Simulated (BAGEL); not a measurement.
**C3HF2 (SMILES C#C[C](F)F): UHF/STO-3G (density fitting with qzvpp-jkfit)**

Aim: the vertical doublet–quartet gap of C3HF2 at UHF/STO-3G (density fitting with qzvpp-jkfit), from 2 runs. 

The calculation is run with BAGEL 1.2.2.

6 further runs of the same task are left out: 6 that didn't finish.

### 1 Starting point

C3HF2 has 6 atoms, charge 0, and is taken as a doublet. SMILES: `C#C[C](F)F`. The coordinates come from a GFN2-xTB relaxation.

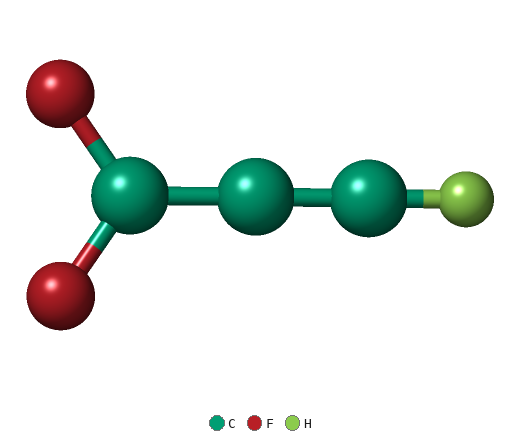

The structure, seen from a chosen angle (carbon teal, fluorine red, hydrogen green).

### 2 A single-point energy at UHF/STO-3G (density fitting with qzvpp-jkfit)

input.json

```json
{ "bagel": [

{
  "title": "molecule",
  "basis": "sto-3g",
  "df_basis": "qzvpp-jkfit",
  "angstrom": true,
  "geometry": [
    { "atom": "C", "xyz": [   -0.787000,    0.985710,    0.923950 ] },
    { "atom": "C", "xyz": [   -0.177700,    0.215580,    0.203790 ] },
    { "atom": "C", "xyz": [    0.508240,   -0.635170,   -0.594600 ] },
    { "atom": "F", "xyz": [    0.221530,   -1.925470,   -0.736420 ] },
    { "atom": "F", "xyz": [    1.551460,   -0.285480,   -1.340610 ] },
    { "atom": "H", "xyz": [   -1.316520,    1.644840,    1.543900 ] }
  ]
},
{
  "title": "uhf",
  "charge": 0,
  "nopen": 1
},
{
  "title": "print",
  "file": "orbitals.molden",
  "orbitals": true
}

]}
```

On the command line:

```bash
$ BAGEL_NUM_THREADS=1 BAGEL input.json > input.out
```

What it wrote:

```text
* using 1 threads per process

  ===============================================================
  ===============================================================

  *** Geometry ***

  { "atom" : "C", "xyz" : [     -1.487214,      1.862722,      1.746012 ] },
  { "atom" : "C", "xyz" : [     -0.335804,      0.407387,      0.385107 ] },
  { "atom" : "C", "xyz" : [      0.960434,     -1.200297,     -1.123631 ] },
  { "atom" : "F", "xyz" : [      0.418631,     -3.638611,     -1.391632 ] },
  { "atom" : "F", "xyz" : [      2.931834,     -0.539479,     -2.533386 ] },
  { "atom" : "H", "xyz" : [     -2.487862,      3.108297,      2.917548 ] },

  Number of auxiliary basis functions:      397

  Since a DF basis is specified, we compute 2- and 3-index integrals:
    o Being stored without compression. Storage requirement is 0.002 GB

  Number of basis functions:       26
  Number of electrons      :       37

    * METHOD: MOLECULE                             0.10

  *** Open-shell HF ***

  === Nuclear Repulsion ===
   147.4936716753

      * DIIS with orbital gradients will be used.

  === UHF iteration (sto-3g) ===
      0       -308.58777211          0.04601083           0.02
      1       -308.70125552          0.02083977           0.02
      2       -308.72000691          0.01339846           0.02
      3       -308.72959953          0.00230493           0.02
      4       -308.73212166          0.00096117           0.02
      5       -308.73432761          0.00052833           0.02
      6       -308.73582082          0.00039681           0.02
      7       -308.73734159          0.00025889           0.02
      8       -308.73930721          0.00006653           0.02
      9       -308.73957395          0.00004706           0.02
     10       -308.73992293          0.00004318           0.02
     11       -308.74021433          0.00002835           0.02
     12       -308.74027291          0.00001136           0.02
     13       -308.74027552          0.00000610           0.02
     14       -308.74027546          0.00000218           0.02
     15       -308.74027546          0.00000084           0.02
     16       -308.74027551          0.00000032           0.02
     17       -308.74027552          0.00000024           0.02
     18       -308.74027553          0.00000008           0.02
     19       -308.74027553          0.00000004           0.02
     20       -308.74027553          0.00000003           0.02
     21       -308.74027553          0.00000000           0.02
    * SCF iteration converged.

    * S^2 (UHF) is 1.1280

    * Permanent dipole moment:
           (    0.280878,    -0.350648,    -0.329301) a.u.

    * METHOD: UHF                                  0.50

    * METHOD: PRINT                                0.00

  ===============================================================
```

Wall time 0.73 s (1 thread of Arm Neoverse V1, shared host).

### 3 The quartet, same level

hf.json

```json
{ "bagel": [

{
  "title": "molecule",
  "basis": "sto-3g",
  "df_basis": "qzvpp-jkfit",
  "angstrom": true,
  "geometry": [
    { "atom": "C", "xyz": [      -0.787000,       0.985710,       0.923950 ] },
    { "atom": "C", "xyz": [      -0.177700,       0.215580,       0.203790 ] },
    { "atom": "C", "xyz": [       0.508240,      -0.635170,      -0.594600 ] },
    { "atom": "F", "xyz": [       0.221530,      -1.925470,      -0.736420 ] },
    { "atom": "F", "xyz": [       1.551460,      -0.285480,      -1.340610 ] },
    { "atom": "H", "xyz": [      -1.316520,       1.644840,       1.543900 ] }
  ]
},

{ "title": "uhf", "nopen": 3 },

{ "title": "print", "file": "orbitals.molden", "orbitals": true }

]}
```

On the command line:

```bash
$ BAGEL_NUM_THREADS=1 BAGEL hf.json > hf.out
```

What it wrote:

```text
* using 1 threads per process

  ===============================================================
  ===============================================================

  *** Geometry ***

  { "atom" : "C", "xyz" : [     -1.487214,      1.862722,      1.746012 ] },
  { "atom" : "C", "xyz" : [     -0.335804,      0.407387,      0.385107 ] },
  { "atom" : "C", "xyz" : [      0.960434,     -1.200297,     -1.123631 ] },
  { "atom" : "F", "xyz" : [      0.418631,     -3.638611,     -1.391632 ] },
  { "atom" : "F", "xyz" : [      2.931834,     -0.539479,     -2.533386 ] },
  { "atom" : "H", "xyz" : [     -2.487862,      3.108297,      2.917548 ] },

  Number of auxiliary basis functions:      397

  Since a DF basis is specified, we compute 2- and 3-index integrals:
    o Being stored without compression. Storage requirement is 0.002 GB

  Number of basis functions:       26
  Number of electrons      :       37

    * METHOD: MOLECULE                             0.10

  *** Open-shell HF ***

  === Nuclear Repulsion ===
   147.4936716753

      * DIIS with orbital gradients will be used.

  === UHF iteration (sto-3g) ===
      0       -308.40016081          0.04196261           0.02
      1       -308.51694988          0.01360600           0.02
      2       -308.53486531          0.00458992           0.02
      3       -308.53871270          0.00141987           0.02
      4       -308.54119337          0.00050478           0.02
      5       -308.54183274          0.00028266           0.02
      6       -308.54202672          0.00014523           0.02
      7       -308.54206213          0.00003910           0.02
      8       -308.54206288          0.00001236           0.02
      9       -308.54206312          0.00000382           0.02
     10       -308.54206317          0.00000180           0.02
     11       -308.54206318          0.00000082           0.02
     12       -308.54206318          0.00000031           0.02
     13       -308.54206318          0.00000015           0.02
     14       -308.54206318          0.00000012           0.02
     15       -308.54206318          0.00000010           0.02
     16       -308.54206318          0.00000007           0.02
     17       -308.54206318          0.00000006           0.02
     18       -308.54206318          0.00000004           0.02
     19       -308.54206318          0.00000001           0.02
     20       -308.54206318          0.00000001           0.02
    * SCF iteration converged.

    * S^2 (UHF) is 3.8920

    * Permanent dipole moment:
           (    0.287554,    -0.357259,    -0.336473) a.u.

    * METHOD: UHF                                  0.48

    * METHOD: PRINT                                0.00

  ===============================================================
```

It took 0.71 s on 1 thread of Arm Neoverse V1, shared host.

### 4 Summary of results

At UHF/STO-3G (density fitting with qzvpp-jkfit):

| quantity | value |
| --- | --- |
| doublet: total energy | -308.74028 Eh |
| doublet: dipole moment | 1.42 D |
| doublet: ⟨S²⟩ | 1.128 |
| quartet: total energy | -308.54206 Eh |
| quartet: dipole moment | 1.45 D |
| quartet: ⟨S²⟩ | 3.892 |
| vertical energy of the quartet above the doublet | 5.394 eV |

What this shows: At this shape the quartet lies 5.39 eV (520 kJ/mol) above the doublet. In a minimal basis such a difference can be off by several eV, whatever the method. ⟨S²⟩ (doublet) is 1.13 where a pure doublet has 0.75: the reference is spin-contaminated. ⟨S²⟩ (quartet) is 3.89 where a pure quartet has 3.75: the reference is spin-contaminated.
